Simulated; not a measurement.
## CH3P (phosphethene): the vertical ionisation energy, rung by rung

CH3P has 5 atoms, charge 0, and is taken as a singlet. As SMILES, `C=P`. Geometry: relaxed at GFN2-xTB.

```xyz
5

C    -0.2155   -0.4928    0.0910
P     0.7452    0.7767    0.5714
H    -0.3195   -1.3555    0.7292
H    -0.7609   -0.5268   -0.8368
H     0.5505    1.5984   -0.5548
```

Quantity: the vertical ionisation energy (to the doublet cation), in eV. The values are calculated.

```
           level                    kind  program  value (eV)  less FCI/STO-3G  CPU time (all runs)
       HF/STO-3G            Hartree–Fock  unnamed        6.26            -1.01                0.3 s
   revPBE/STO-3G                     GGA  unnamed        8.26            +0.99                4.2 s
   r2SCAN/STO-3G                meta-GGA  unnamed        8.22            +0.95                 11 s
    BHLYP/STO-3G           global hybrid  unnamed        7.76            +0.49                4.2 s
CAM-B3LYP/STO-3G  range-separated hybrid  unnamed        8.07            +0.80                4.3 s
    wB97X/STO-3G  range-separated hybrid  unnamed        8.07            +0.80                 28 s
   B2PLYP/STO-3G           double hybrid  unnamed        7.87            +0.60                6.1 s
      MP2/STO-3G     perturbation theory  unnamed        7.44            +0.17               0.33 s
 CCSDT(Q)/STO-3G   coupled cluster or CI  unnamed        7.50            +0.23                1.2 s
      FCI/STO-3G      exact in the basis  unnamed        7.27             0.00                3.6 s
```

FCI/STO-3G is exact within its basis and frozen core, so for wave-function methods in that basis the difference is their error; functionals converge differently with the basis, so for them it is only a difference. The values span 6.26 to 8.26 eV. All rows use very small basis sets, so none should be taken for the real molecule's value. In so small a basis fixed costs decide the times, and correlated methods can beat functionals. CPU times are rough (shared hosts).

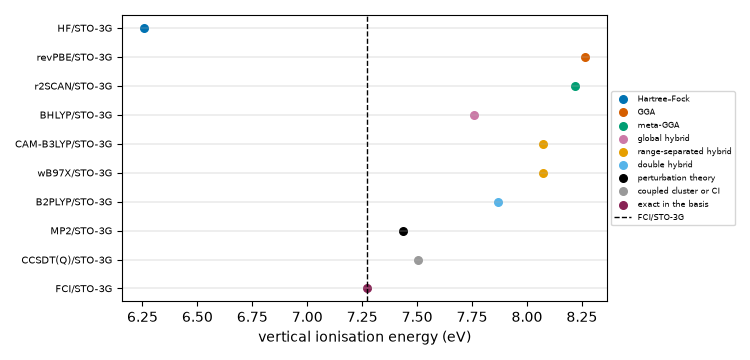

The values of the table, level by level.

Cost: 20 timed runs behind this (inputs of 5 atoms) needed 0.1 to 24 s of wall time each (median 1.2 s), on one thread of Arm Neoverse V1. Launch command of the longest: `dft run job.yaml --threads 1 --pin off --max-ram 2610MiB --events-out events.jsonl --progress --plain --runs-dir runs`. The machines were shared, and the program was a development build.
